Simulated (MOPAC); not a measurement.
# PM6-D3 run of CH3F2OSb (SMILES C[O][Sb]([F])[F])

What is the vertical ionisation energy of CH3F2OSb at PM6-D3? 

The results are computed with MOPAC 23.2.5.

2 further runs of the same task are left out: 1 that didn't finish, 1 set aside as unsound or not needed.

## 1. The structure to begin with

CH3F2OSb: 8 atoms, total charge 0, spin state singlet. SMILES: `C[O][Sb]([F])[F]`. The shape was relaxed beforehand at PM6-D3. This is one conformer, not always the lowest.

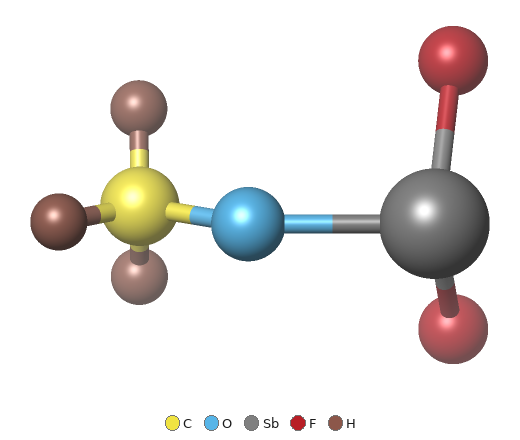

Viewed from a chosen angle; carbon yellow, oxygen blue, antimony grey, fluorine red, hydrogen brown.

## 2. Vibrational wavenumbers at PM6-D3

File run.mop:

```
PM6-D3 THERMO(298,398,100) FORCE AUX(PRECISION=9) THREADS=1

C[O][Sb]([F])[F]
C -0.422555 1 -0.810441 1 0.973973 1
O 0.661637 1 -0.580596 1 0.102773 1
Sb 1.310061 1 0.587498 1 -1.331590 1
F -0.351588 1 0.544060 1 -2.405559 1
F 0.860719 1 2.292832 1 -0.433654 1
H -0.564177 1 0.062298 1 1.626837 1
H -0.126894 1 -1.692221 1 1.564434 1
H -1.329075 1 -1.022510 1 0.389876 1
```

On the command line:

```
mopac run.mop
```

run.out:

```text
MOPAC v23.2.5
PM6-D3 CALCULATION RESULTS
[...]
           Empirical Formula: C H3 O Sb F2  =     8 atoms
      MOLECULAR POINT GROUP   :   Cs
[...]
 DIPOLE           X         Y         Z       TOTAL
 POINT-CHG.     3.935    -4.121     0.005     5.697
 HYBRID        -3.273     1.591    -0.002     3.639
 SUM            0.662    -2.530     0.003     2.615
          GRADIENT NORM =   0.01397
[...]
          ZERO POINT ENERGY      25.466 KCAL/MOL
[...]
 FREQUENCY            81.31         C 1 -- H 7         +25.9% (586.8%)      0.0%
[...]
 FREQUENCY            91.79         C 1 -- H 8         +27.7% (567.2%)     19.2%
[...]
 FREQUENCY          1365.64         C 1 -- H 6         +31.6% ( 51.7%)      0.3%
[...]
 FREQUENCY          2660.60         C 1 -- H 8         +48.6% ( 72.2%)     97.8%
[...]
 FREQUENCY          2667.56         C 1 -- H 7         +56.3% ( 77.6%)     99.6%
[...]
 FREQUENCY          2740.40         C 1 -- H 7         +42.8% ( 63.0%)     97.2%
[...]
   TEMP. (K)   PARTITION FUNCTION   H.O.F.    ENTHALPY  HEAT CAPACITY ENTROPY
                                   KCAL/MOL   CAL/MOLE    CAL/K/MOL  CAL/K/MOL
 298.00  VIB.     0.1200D+03                  2901.9067    16.0735    19.2522
         ROT.     0.2320D+06                   888.2803     2.9808    27.5320
         INT.     0.2785D+08                  3790.1870    19.0544    46.7843
         TRA.     0.2548D+28                  1480.4672     4.9680    41.6412
         TOT.                     -150.804    5270.6542    24.0224    88.4255
 298.00  VIB.     0.1200D+03                  2901.9067    16.0735    19.2522
         ROT.     0.2320D+06                   888.2803     2.9808    27.5320
[...]
           FORCE CONSTANT IN CARTESIAN COORDINATES (Millidynes/A)
    ATOM   CHEMICAL       X               Y               Z
   NUMBER   SYMBOL  FORCE CONSTANT  FORCE CONSTANT  FORCE CONSTANT
      1       C        6.433063        6.122882        6.135100
      2       O        7.784509        1.435741        0.686330
      3      Sb        3.901886        3.539714        3.557610
      4       F        0.415675        1.228873        1.786118
      5       F        0.416640        1.233390        1.780636
      6       H        1.228841        1.239844        2.880772
      7       H        1.069200        3.775183        0.527675
      8       H        1.227461        1.235560        2.886436
[...]
 * JOB ENDED NORMALLY *
[...]
```

Wall time 0.14 s (1 thread of Arm Neoverse V1, shared host).

## 3. The doublet cation: a single-point energy at PM6-D3

File run.mop:

```
UHF DOUBLET 1SCF DISP CHARGE=1 PM6-D3 THREADS=1 AUX(PRECISION=6)


C     -0.422555 1    -0.810441 1     0.973973 1
O      0.661637 1    -0.580596 1     0.102773 1
Sb     1.310061 1     0.587498 1    -1.331590 1
F     -0.351588 1     0.544060 1    -2.405559 1
F      0.860719 1     2.292832 1    -0.433654 1
H     -0.564177 1     0.062298 1     1.626837 1
H     -0.126894 1    -1.692221 1     1.564434 1
H     -1.329075 1    -1.022510 1     0.389876 1
```

On the command line:

```
mopac run.mop
```

run.out:

```text
MOPAC v23.2.5
PM6-D3 CALCULATION RESULTS
[...]
           Empirical Formula: C H3 O Sb F2  =     8 atoms
      MOLECULAR POINT GROUP   :   Cs
[...]
     SCF FIELD WAS ACHIEVED
[...]
                              SUM =         94.49524 KCAL/MOL = FINAL HEAT OF FORMATION
          TOTAL ENERGY            =      -1512.90973 EV
          ELECTRONIC ENERGY       =      -3702.41236 EV
          CORE-CORE REPULSION     =       2189.50263 EV
          COSMO AREA              =        129.62 SQUARE ANGSTROMS
          COSMO VOLUME            =        120.96 CUBIC ANGSTROMS
          IONIZATION POTENTIAL    =         16.515076 EV
          ALPHA SOMO LUMO (EV)    =        -16.515 -7.163
          BETA  SOMO LUMO (EV)    =        -16.529 -9.883
          NO. OF ALPHA ELECTRONS  =         16
          NO. OF BETA  ELECTRONS  =         15
          MOLECULAR WEIGHT        =        190.7809         POINT GROUP:  Cs
[...]
                             CARTESIAN COORDINATES
   1    C       -0.422555000    -0.810441000     0.973973000
   2    O        0.661637000    -0.580596000     0.102773000
   3   Sb        1.310061000     0.587498000    -1.331590000
   4    F       -0.351588000     0.544060000    -2.405559000
   5    F        0.860719000     2.292832000    -0.433654000
   6    H       -0.564177000     0.062298000     1.626837000
   7    H       -0.126894000    -1.692221000     1.564434000
   8    H       -1.329075000    -1.022510000     0.389876000
           Empirical Formula: C H3 O Sb F2  =     8 atoms
      MOLECULAR POINT GROUP   :   Cs
[...]
              NET ATOMIC CHARGES AND DIPOLE CONTRIBUTIONS
  ATOM NO.   TYPE          CHARGE      No. of ELECS.   s-Pop       p-Pop       d-Pop
    1          C          -0.053263        4.0533     1.10524     2.94802
    2          O          -0.759525        6.7595     1.70019     5.05934
    3         Sb           2.135993        2.8640     1.09968     1.74414     0.02019
    4          F          -0.407130        7.4071     1.97008     5.43705
    5          F          -0.407155        7.4072     1.97008     5.43708
    6          H           0.155645        0.8444     0.84436
    7          H           0.179930        0.8201     0.82007
    8          H           0.155505        0.8445     0.84449
 DIPOLE           X         Y         Z       TOTAL
 POINT-CHG.     4.269    -1.986    -0.861     4.786
 HYBRID        -0.509     0.078     0.243     0.569
 SUM            3.760    -1.908    -0.618     4.262
[...]
                    (S**2)  =    0.755588
[...]
 * JOB ENDED NORMALLY *
[...]
```

Wall time 0.04 s (1 thread of Arm Neoverse V1, shared host).

## 4. Results

At PM6-D3:

```
                                          quantity            value
                  run 2, PM6-D3: heat of formation  -150.8 kcal/mol
         run 2, PM6-D3: lowest harmonic wavenumber          81 cm⁻¹
        run 2, PM6-D3: highest harmonic wavenumber        2740 cm⁻¹
                  run 2, PM6-D3: zero-point energy     106.6 kJ/mol
                      doublet cation: total energy     -55.59841 Eh
        doublet cation: HOMO energy (over α and β)        -16.52 eV
        doublet cation: LUMO energy (over α and β)         -9.88 eV
                 doublet cation: dispersion energy     -4.41 kJ/mol
                 doublet cation: heat of formation    94.5 kcal/mol
                              doublet cation: ⟨S²⟩            0.756
vertical ionisation energy (to the doublet cation)        10.637 eV
```

In words: The vertical ionisation energy comes to 10.64 eV (1026 kJ/mol). All 18 modes (run 2, PM6-D3) are real, so the shape is a minimum at this level.
